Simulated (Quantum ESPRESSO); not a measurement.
# Strain and the band edges of K3SeF (invented, antiperovskite type)

Aim: how do the band edges of K3SeF (invented, antiperovskite type) move and split under small strains? The cell was relaxed beforehand at this level; its volume lies 22.5 % under that of the starting entry.

Main program and level: Quantum ESPRESSO 7.5; DFT PBE, scalar-relativistic, plane waves, GBRV ultrasoft pseudopotentials.

## 1. Starting point

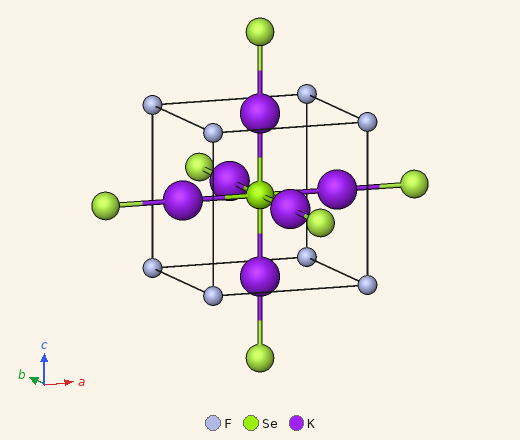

The starting structure, seen slightly off an axis (fluorine light blue, selenium green, potassium purple). Some periodic images of atoms are drawn too.

## 2. Ground state

The self-consistent density of the unstrained cell, on which its band runs build.

scf.in

```
&CONTROL
  calculation = 'scf'
  prefix      = 'x'
  outdir      = './tmp'
  pseudo_dir  = './pseudo'
  tprnfor     = .true.
  tstress     = .true.
/
&SYSTEM
  ibrav       = 0
  nat         = 5
  ntyp        = 3
  ecutwfc     = 45.0
  ecutrho     = 270.0
  occupations = 'fixed'
  nbnd        = 22
/
&ELECTRONS
  conv_thr         = 1.0d-12
  mixing_beta      = 0.7
  electron_maxstep = 100
/
ATOMIC_SPECIES
 F      18.9984  F.upf
 Se     78.9710  Se.upf
 K      39.0983  K.upf
CELL_PARAMETERS angstrom
     6.172543068    0.000000000    0.000000000
     0.000000000    6.172543068    0.000000000
     0.000000000    0.000000000    6.172543068
ATOMIC_POSITIONS crystal
 F      0.000000000   0.000000000   0.000000000
 Se     0.500000000   0.500000000   0.500000000
 K      0.500000000   0.500000000   0.000000000
 K      0.500000000   0.000000000   0.500000000
 K      0.000000000   0.500000000   0.500000000
K_POINTS automatic
 4 4 4 0 0 0
```

The run is started by

```bash
OMP_NUM_THREADS=1 mpirun -n 4 pw.x -nk 4 -in scf.in > scf.out
```

The program printed:

```text
Program PWSCF v.7.5

     This program is part of the open-source Quantum ESPRESSO suite
     for quantum simulation of materials; please cite
         "P. Giannozzi et al., J. Phys.:Condens. Matter 21 395502 (2009);
         "P. Giannozzi et al., J. Phys.:Condens. Matter 29 465901 (2017);
         "P. Giannozzi et al., J. Chem. Phys. 152 154105 (2020);
     in publications or presentations arising from this work. More details at

     Message from routine setup:
[...]
Total force =     0.000000     Total SCF correction =     0.000000

     Computing stress (Cartesian axis) and pressure

          total   stress  (Ry/bohr**3)                   (kbar)     P=       -1.27
[...]
0.00000000  -0.00000863   0.00000000            0.00       -1.27        0.00
   0.00000000   0.00000000  -0.00000863            0.00        0.00       -1.27

     Writing all to output data dir ./tmp/x.save/ :
     XML data file, charge density, pseudopotentials, collected wavefunctions

   JOB DONE.
[key lines of the parts left out:]
!    total energy              =    -263.50830187 Ry
convergence has been achieved in  23 iterations
```

The job ended after 30 s (4 MPI ranks of AMD EPYC 9R14 (Zen 4), shared host; peak memory 0.24 GiB).

This step gave:

```
free energy                  : -3585.2131 eV
energy per atom              : -717.0426 eV
volume per atom              : 47.04 Å³
pressure                     : -0.127 GPa
gap on the ground-state mesh : 1.902 eV
```

At this level the gap is 1.90 eV on the k-mesh of the self-consistent run, which can miss the band edges.

## 3. Curvature at the band edges

The curvature is taken from levels at small steps around each extremum, in 13 directions and at two step lengths.

bands.in

```
&CONTROL
  verbosity = 'high'
  calculation = 'bands'
  prefix      = 'x'
  outdir      = './tmp'
  pseudo_dir  = './pseudo'
/
&SYSTEM
  nbnd = 31
  ibrav       = 0
  nat         = 5
  ntyp        = 3
  ecutwfc     = 45.0
  ecutrho     = 270.0
  occupations = 'fixed'
/
&ELECTRONS
  diago_full_acc = .true.
  diago_thr_init = 1.0d-9
  conv_thr         = 1.0d-12
  mixing_beta      = 0.7
  electron_maxstep = 100
/
ATOMIC_SPECIES
 F      18.9984  F.upf
 Se     78.9710  Se.upf
 K      39.0983  K.upf
CELL_PARAMETERS angstrom
     6.172543068    0.000000000    0.000000000
     0.000000000    6.172543068    0.000000000
     0.000000000    0.000000000    6.172543068
ATOMIC_POSITIONS crystal
 F      0.000000000   0.000000000   0.000000000
 Se     0.500000000   0.500000000   0.500000000
 K      0.500000000   0.500000000   0.000000000
 K      0.500000000   0.000000000   0.500000000
 K      0.000000000   0.500000000   0.500000000
K_POINTS crystal
 106
   0.000000000  0.000000000  0.000000000 1
   0.007859126  0.000000000  0.000000000 1
   0.000000000  0.007859126  0.000000000 1
   0.000000000  0.000000000  0.007859126 1
   0.005557241  0.005557241  0.000000000 1
   0.005557241 -0.005557241  0.000000000 1
   0.005557241  0.000000000  0.005557241 1
   0.005557241  0.000000000 -0.005557241 1
      [... 98 more points cut here ...]
```

The run is started by

```bash
OMP_NUM_THREADS=1 mpirun -n 4 pw.x -nk 4 -in bands.in > bands.out
```

The program printed:

```text
[banner, memory and clock lines left out]
Program PWSCF v.7.5

     Atomic positions and unit cell read from directory:
     ./tmp/x.save/

     Message from routine setup:
     using ibrav=0 with symmetry is DISCOURAGED, use correct ibrav instead

     G-vector sticks info

     bravais-lattice index     =            0
     lattice parameter (alat)  =      11.6644  a.u.
     unit-cell volume          =    1587.0441 (a.u.)^3
     number of atoms/cell      =            5
     number of atomic types    =            3
     number of electrons       =        40.00
[...]
5.2732   5.2732   6.9969   6.9987   6.9987   7.8671   7.8682

          k = 0.0000 0.0000 0.0079 (  8193 PWs)   bands (ev):

[...]
5.2732   5.2732   6.9969   6.9987   6.9987   7.8672   7.8681

     [... levels at further points cut ...]
          k = 0.0170-0.0170-0.0170 (  8169 PWs)   bands (ev):

[...]
-13.0504 -13.0503 -12.9055 -12.9045 -12.9045  -9.9249  -0.1128  -0.1128
    -0.1123   0.3113   0.3127   0.3127   2.2242   4.7744   4.7744   5.2740
     5.2745   5.2745   6.9838   6.9967   6.9967   7.8611   7.8700

     XML data file, pseudopotentials, collected wavefunctions
```

The job ended after 96 s (4 MPI ranks; peak memory 0.17 GiB).

Numbers from this step:

```yaml
gap: 1.902 eV
least_direct_gap_at_the_extrema: 1.902 eV
```

Principal masses from central differences at 0.008 and 0.03 1/Å; none where several bands meet, where no mass tensor could be fitted or where the gap at the point is too small for a parabola; 0.04 and 0.08 1/Å away from Γ, extrapolated to zero step, since the plane-wave count jumps with k. Band extrema:

```csv
band,point,k1,k2,k3,valleys in the zone,degeneracy,E - E_VBM (eV),direct gap there (eV),m1 (m_e),m2 (m_e),m3 (m_e),DOS mass of one valley (m_e),conductivity mass (m_e),non-parabolicity (1/eV)
conduction,Γ,0,0,0,1,1,1.902,1.902,0.496,0.496,0.496,0.496,0.496,-
valence,Γ,0,0,0,1,3,0,1.902,-,-,-,-,-,-
```

The refined gap is 1.902 eV, within a few meV of the value on the ground-state mesh. The valence top is threefold here, which spin–orbit coupling would split.

## 4. Ground state of the strained cell: uniform, +1 %

Uniform scaling of the cell gives the volume potentials and the stiffness against it.

The cell differs from the one that the last finished run ended in (a 6.173 → 6.234 Å, b 6.173 → 6.234 Å, c 6.173 → 6.234 Å).

Changes to scf.in since step 2:

```diff
@@ -18,3 +18,3 @@
 &ELECTRONS
-  conv_thr         = 1.0d-12
+  conv_thr         = 1.0d-10
   mixing_beta      = 0.7
@@ -27,5 +27,5 @@
 CELL_PARAMETERS angstrom
-     6.172543068    0.000000000    0.000000000
-     0.000000000    6.172543068    0.000000000
-     0.000000000    0.000000000    6.172543068
+     6.234268499    0.000000000    0.000000000
+     0.000000000    6.234268499    0.000000000
+     0.000000000    0.000000000    6.234268499
 ATOMIC_POSITIONS crystal
```

The run is started by

```bash
OMP_NUM_THREADS=1 mpirun -n 4 pw.x -nk 4 -in scf.in > scf.out
```

The program printed:

```text
[banner, memory and clock lines left out]
Program PWSCF v.7.5

     Message from routine setup:
     using ibrav=0 with symmetry is DISCOURAGED, use correct ibrav instead

     G-vector sticks info

     bravais-lattice index     =            0
     lattice parameter (alat)  =      11.7811  a.u.
     unit-cell volume          =    1635.1331 (a.u.)^3
     number of atoms/cell      =            5
     number of atomic types    =            3
     number of electrons       =        40.00
[...]
atom    5 type  3   force =     0.00000000    0.00000000    0.00000000

     Total force =     0.000000     Total SCF correction =     0.000000

     Computing stress (Cartesian axis) and pressure

          total   stress  (Ry/bohr**3)                   (kbar)     P=       -4.20
[...]
0.00000000  -0.00002854   0.00000000            0.00       -4.20        0.00
   0.00000000   0.00000000  -0.00002854            0.00        0.00       -4.20

     XML data file, charge density, pseudopotentials, collected wavefunctions
[key lines of the parts left out:]
!    total energy              =    -263.50783856 Ry
convergence has been achieved in  15 iterations
```

It took 23 s on 4 MPI ranks; peak memory 0.24 GiB.

The run ends at a pressure of -0.42 GPa.

## 5. Strained cell: uniform, +1 %

The levels at the band extrema in this cell.

bands.in

```
&CONTROL
  verbosity = 'high'
  calculation = 'bands'
  prefix      = 'x'
  outdir      = './tmp'
  pseudo_dir  = './pseudo'
/
&SYSTEM
  nbnd = 29
  ibrav       = 0
  nat         = 5
  ntyp        = 3
  ecutwfc     = 45.0
  ecutrho     = 270.0
  occupations = 'fixed'
/
&ELECTRONS
  diago_full_acc = .true.
  diago_thr_init = 1.0d-9
  conv_thr         = 1.0d-10
  mixing_beta      = 0.7
  electron_maxstep = 100
/
ATOMIC_SPECIES
 F      18.9984  F.upf
 Se     78.9710  Se.upf
 K      39.0983  K.upf
CELL_PARAMETERS angstrom
     6.234268499    0.000000000    0.000000000
     0.000000000    6.234268499    0.000000000
     0.000000000    0.000000000    6.234268499
ATOMIC_POSITIONS crystal
 F      0.000000000   0.000000000   0.000000000
 Se     0.500000000   0.500000000   0.500000000
 K      0.500000000   0.500000000   0.000000000
 K      0.500000000   0.000000000   0.500000000
 K      0.000000000   0.500000000   0.500000000
K_POINTS crystal
 2
   0.000000000  0.000000000  0.000000000 1
   0.000000000  0.000000000  0.000000000 1
```

The run is started by

```bash
OMP_NUM_THREADS=1 mpirun -n 4 pw.x -nk 4 -in bands.in > bands.out
```

The program printed:

```text
[banner, memory and clock lines left out]
Program PWSCF v.7.5

     Atomic positions and unit cell read from directory:
     ./tmp/x.save/

     Message from routine setup:
     using ibrav=0 with symmetry is DISCOURAGED, use correct ibrav instead

     Message from routine divide_et_impera:
     suboptimal parallelization: some nodes have no k-points

     G-vector sticks info

     bravais-lattice index     =            0
     lattice parameter (alat)  =      11.7811  a.u.
     unit-cell volume          =    1635.1331 (a.u.)^3
     number of atoms/cell      =            5
[...]
-29.6962 -29.6859 -29.6859 -18.4808 -13.2606 -13.2606 -13.2606 -13.2327
   -13.2327 -13.2327 -13.0826 -13.0826 -13.0826 -10.0304  -0.1875  -0.1875
    -0.1875   0.1752   0.1752   0.1752   2.0730   4.6100   4.6100   5.1414
     5.1414   5.1414   6.7599   6.7599   6.7599

          k = 0.0000 0.0000 0.0000 (  8385 PWs)   bands (ev):

   -29.6962 -29.6859 -29.6859 -18.4808 -13.2606 -13.2606 -13.2606 -13.2327
   -13.2327 -13.2327 -13.0826 -13.0826 -13.0826 -10.0304  -0.1875  -0.1875
    -0.1875   0.1752   0.1752   0.1752   2.0730   4.6100   4.6100   5.1414
     5.1414   5.1414   6.7599   6.7599   6.7599

     XML data file, pseudopotentials, collected wavefunctions
```

The job ended after 5 s (4 MPI ranks; peak memory 0.17 GiB).

From the highest filled level of the list; bands 1 to 20 are filled. Levels at the listed points:

```csv
k1,k2,k3,band 18 (eV),band 19 (eV),band 20 (eV),band 21 (eV),band 22 (eV),band 23 (eV)
0,0,0,0,0,0,1.898,4.435,4.435
0,0,0,0,0,0,1.898,4.435,4.435
```

## 6. Ground state of the strained cell: uniform, -1 %

The opposite sign, so that central differences cancel the even orders.

The cell differs from the one that the last finished run ended in (a 6.234 → 6.111 Å, b 6.234 → 6.111 Å, c 6.234 → 6.111 Å).

Changes to scf.in since step 4:

```diff
@@ -27,5 +27,5 @@
 CELL_PARAMETERS angstrom
-     6.234268499    0.000000000    0.000000000
-     0.000000000    6.234268499    0.000000000
-     0.000000000    0.000000000    6.234268499
+     6.110817637    0.000000000    0.000000000
+     0.000000000    6.110817637    0.000000000
+     0.000000000    0.000000000    6.110817637
 ATOMIC_POSITIONS crystal
```

The run is started by

```bash
OMP_NUM_THREADS=1 mpirun -n 4 pw.x -nk 4 -in scf.in > scf.out
```

The program printed:

```text
[banner, memory and clock lines left out]
Program PWSCF v.7.5

     Message from routine setup:
     using ibrav=0 with symmetry is DISCOURAGED, use correct ibrav instead

     G-vector sticks info

     bravais-lattice index     =            0
     lattice parameter (alat)  =      11.5478  a.u.
     unit-cell volume          =    1539.9073 (a.u.)^3
     number of atoms/cell      =            5
     number of atomic types    =            3
     number of electrons       =        40.00
[...]
atom    5 type  3   force =     0.00000000    0.00000000    0.00000000

     Total force =     0.000000     Total SCF correction =     0.000000

     Computing stress (Cartesian axis) and pressure

          total   stress  (Ry/bohr**3)                   (kbar)     P=        2.11
[...]
0.00000000   0.00001436   0.00000000            0.00        2.11        0.00
   0.00000000   0.00000000   0.00001436            0.00        0.00        2.11

     XML data file, charge density, pseudopotentials, collected wavefunctions
[key lines of the parts left out:]
!    total energy              =    -263.50773741 Ry
convergence has been achieved in  16 iterations
```

It took 21 s on 4 MPI ranks; peak memory 0.23 GiB; 84 s of CPU time.

The run ends at a pressure of 0.21 GPa.

## 7. Strained cell: uniform, -1 %

Changes to bands.in since step 5:

```diff
@@ -28,5 +28,5 @@
 CELL_PARAMETERS angstrom
-     6.234268499    0.000000000    0.000000000
-     0.000000000    6.234268499    0.000000000
-     0.000000000    0.000000000    6.234268499
+     6.110817637    0.000000000    0.000000000
+     0.000000000    6.110817637    0.000000000
+     0.000000000    0.000000000    6.110817637
 ATOMIC_POSITIONS crystal
```

The run is started by

```bash
OMP_NUM_THREADS=1 mpirun -n 4 pw.x -nk 4 -in bands.in > bands.out
```

The program printed:

```text
[banner, memory and clock lines left out]
Program PWSCF v.7.5

     Atomic positions and unit cell read from directory:
     ./tmp/x.save/

     Message from routine setup:
     using ibrav=0 with symmetry is DISCOURAGED, use correct ibrav instead

     Message from routine divide_et_impera:
     suboptimal parallelization: some nodes have no k-points

     G-vector sticks info

     bravais-lattice index     =            0
     lattice parameter (alat)  =      11.5478  a.u.
     unit-cell volume          =    1539.9073 (a.u.)^3
     number of atoms/cell      =            5
[...]
-29.3245 -29.3107 -29.3107 -18.3321 -12.9020 -12.9020 -12.9020 -12.8623
   -12.8623 -12.8623 -12.7212 -12.7212 -12.7212  -9.8168  -0.0339  -0.0339
    -0.0339   0.4649   0.4649   0.4649   2.3675   4.9407   4.9407   5.4093
     5.4093   5.4093   7.2466   7.2466   7.2466

          k = 0.0000 0.0000 0.0000 (  7881 PWs)   bands (ev):

   -29.3245 -29.3107 -29.3107 -18.3321 -12.9020 -12.9020 -12.9020 -12.8623
   -12.8623 -12.8623 -12.7212 -12.7212 -12.7212  -9.8168  -0.0339  -0.0339
    -0.0339   0.4649   0.4649   0.4649   2.3675   4.9407   4.9407   5.4093
     5.4093   5.4093   7.2466   7.2466   7.2466

     XML data file, pseudopotentials, collected wavefunctions
```

It took 4.7 s on 4 MPI ranks; peak memory 0.16 GiB; 18 s of CPU time.

From the highest filled level of the list; bands 1 to 20 are filled. Levels at the listed points:

| k1 | k2 | k3 | band 18 (eV) | band 19 (eV) | band 20 (eV) | band 21 (eV) | band 22 (eV) | band 23 (eV) |
| --- | --- | --- | --- | --- | --- | --- | --- | --- |
| 0 | 0 | 0 | 0 | 0 | 0 | 1.903 | 4.476 | 4.476 |
| 0 | 0 | 0 | 0 | 0 | 0 | 1.903 | 4.476 | 4.476 |

## 8. Ground state of the strained cell: along z, +1 %

A stretch along z lowers the symmetry: it can split degenerate edges and shift valleys on the z axis against those on x and y.

The cell differs from the one that the last finished run ended in (a 6.111 → 6.173 Å, b 6.111 → 6.173 Å, c 6.111 → 6.234 Å).

Changes to scf.in since step 6:

```diff
@@ -27,5 +27,5 @@
 CELL_PARAMETERS angstrom
-     6.110817637    0.000000000    0.000000000
-     0.000000000    6.110817637    0.000000000
-     0.000000000    0.000000000    6.110817637
+     6.172543068    0.000000000    0.000000000
+     0.000000000    6.172543068    0.000000000
+     0.000000000    0.000000000    6.234268499
 ATOMIC_POSITIONS crystal
```

The run is started by

```bash
OMP_NUM_THREADS=1 mpirun -n 4 pw.x -nk 4 -in scf.in > scf.out
```

The program printed:

```text
[banner, memory and clock lines left out]
Program PWSCF v.7.5

     Message from routine setup:
     using ibrav=0 with symmetry is DISCOURAGED, use correct ibrav instead

     G-vector sticks info

     bravais-lattice index     =            0
     lattice parameter (alat)  =      11.6644  a.u.
     unit-cell volume          =    1602.9145 (a.u.)^3
     number of atoms/cell      =            5
     number of atomic types    =            3
     number of electrons       =        40.00
[...]
atom    5 type  3   force =     0.00000000    0.00000000    0.00000000

     Total force =     0.000000     Total SCF correction =     0.000000

     Computing stress (Cartesian axis) and pressure

          total   stress  (Ry/bohr**3)                   (kbar)     P=       -2.27
[...]
0.00000000  -0.00000933   0.00000000            0.00       -1.37        0.00
   0.00000000   0.00000000  -0.00002755            0.00        0.00       -4.05

     XML data file, charge density, pseudopotentials, collected wavefunctions
[key lines of the parts left out:]
!    total energy              =    -263.50815936 Ry
convergence has been achieved in  16 iterations
```

Wall time 31 s (4 MPI ranks); peak memory 0.25 GiB.

The run ends at a pressure of -0.23 GPa.

## 9. Strained cell: along z, +1 %

Changes to bands.in since step 7:

```diff
@@ -28,5 +28,5 @@
 CELL_PARAMETERS angstrom
-     6.110817637    0.000000000    0.000000000
-     0.000000000    6.110817637    0.000000000
-     0.000000000    0.000000000    6.110817637
+     6.172543068    0.000000000    0.000000000
+     0.000000000    6.172543068    0.000000000
+     0.000000000    0.000000000    6.234268499
 ATOMIC_POSITIONS crystal
```

The run is started by

```bash
OMP_NUM_THREADS=1 mpirun -n 4 pw.x -nk 4 -in bands.in > bands.out
```

The program printed:

```text
[banner, memory and clock lines left out]
Program PWSCF v.7.5

     Atomic positions and unit cell read from directory:
     ./tmp/x.save/

     Message from routine setup:
     using ibrav=0 with symmetry is DISCOURAGED, use correct ibrav instead

     Message from routine divide_et_impera:
     suboptimal parallelization: some nodes have no k-points

     G-vector sticks info

     bravais-lattice index     =            0
     lattice parameter (alat)  =      11.6644  a.u.
     unit-cell volume          =    1602.9145 (a.u.)^3
     number of atoms/cell      =            5
[...]
-29.5968 -29.5555 -29.5482 -18.4329 -13.1566 -13.1566 -13.1331 -13.1107
   -13.1107 -13.0968 -12.9856 -12.9529 -12.9529  -9.9615  -0.1406  -0.1364
    -0.1364   0.2500   0.2769   0.2769   2.1686   4.6921   4.7443   5.2258
     5.2258   5.2353   6.8776   6.9386   6.9386

          k = 0.0000 0.0000 0.0000 (  8241 PWs)   bands (ev):

   -29.5968 -29.5555 -29.5482 -18.4329 -13.1566 -13.1566 -13.1331 -13.1107
   -13.1107 -13.0968 -12.9856 -12.9529 -12.9529  -9.9615  -0.1406  -0.1364
    -0.1364   0.2500   0.2769   0.2769   2.1686   4.6921   4.7443   5.2258
     5.2258   5.2353   6.8776   6.9386   6.9386

     XML data file, pseudopotentials, collected wavefunctions
```

Wall time 4.9 s (4 MPI ranks); peak memory 0.17 GiB.

From the highest filled level of the list; bands 1 to 20 are filled. Levels at the listed points:

| k1 | k2 | k3 | band 18 (eV) | band 19 (eV) | band 20 (eV) | band 21 (eV) | band 22 (eV) | band 23 (eV) |
| --- | --- | --- | --- | --- | --- | --- | --- | --- |
| 0 | 0 | 0 | -0.0269 | 0 | 0 | 1.892 | 4.415 | 4.467 |
| 0 | 0 | 0 | -0.0269 | 0 | 0 | 1.892 | 4.415 | 4.467 |

[end of part 1 of 2]

[Launcher and loader lines and one remark on files are left out of these logs.]

[Logs are printed without paths, hosts, clocks, repeated set-up lines and the standing remarks that a program may print on its own settings, such as how far it seeks lower states.]

[Hosts, paths, dates, database ids (printed as entryN), source tags and the programs' standing remarks are cut or masked in the printed files.]
